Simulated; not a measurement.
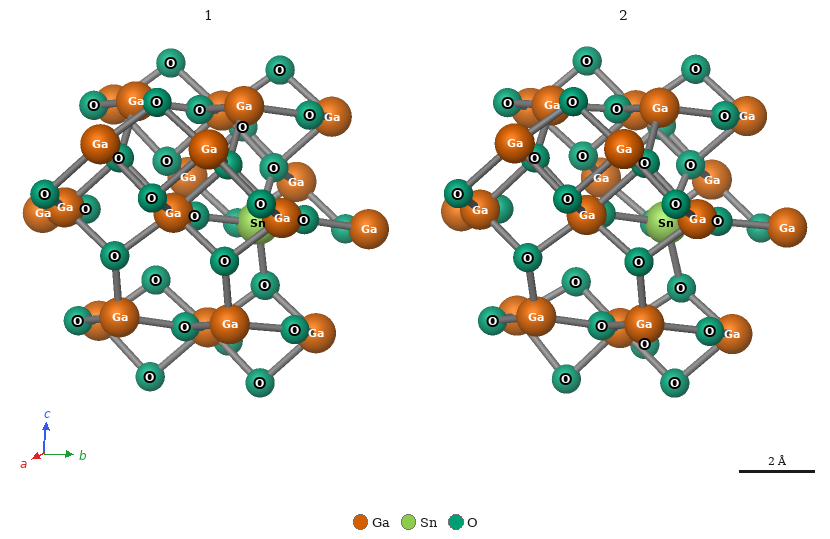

Two geometries of a defect cell of composition Ga46SnO72 (cell charge −2), drawn at one scale. One is the start of a relaxation, the other its converged end. Style: ball-and-stick. Shown: the atoms within 5.0 Å of the atom that moves most (axes of the cell of the calculation (origin shifted)), slightly off an axis.

These are results of DFT, PBEsol, PAW, plane waves, not measurements. Set-up: plane-wave cutoff 420 eV; k-point mesh 1 × 1 × 1; mesh shifted by (0.25, 0.25, 0.25); collinear spin; atoms relaxed in a fixed cell; force threshold 0.03 eV/Å; at most 80 steps.

Which geometry has the lower energy?

Answer. Structure 2 is the relaxed one. After 6 geometry steps the energy has fallen by 4.103 eV per cell of the calculation. The largest force component goes from 3.8 to 0.029 eV/Å. The largest move is that of an O atom, 0.26 Å along [2 −3 1]. Largest moves by element: O 0.26 Å, Sn 0.19 Å, Ga 0.16 Å. The lattice vectors keep their values. Near-neighbour distances that change, for instance: Ga–O 2.127 → 1.935 Å, Ga–O 2.057 → 1.888 Å, Ga–O 2.007 → 2.150 Å, Ga–O 2.058 → 1.932 Å. Bond angles that change, for instance: Ga–O–Sn 121.2° → 111.5°, O–Sn–O 108.1° → 116.4°, Ga–O–Sn 122.0° → 114.4°. The program noted that the starting moments weren't kept.

Limits of the set-up: the cell is charged, on a uniform background, and energies carry no finite-size correction.

The PBEsol relaxation behind this (119 atoms in its input) needed 15 s of wall time on one NVIDIA GB200 GPU, with 8 threads of Arm Neoverse V2. Command: `dft run in.yaml --threads 8 --pin off --max-ram 118750MiB --runs-dir r --events-out ev --progress --plain --backend cuda --devices 0, --max-vram 170GiB`. The host was shared, and the program was a development build.
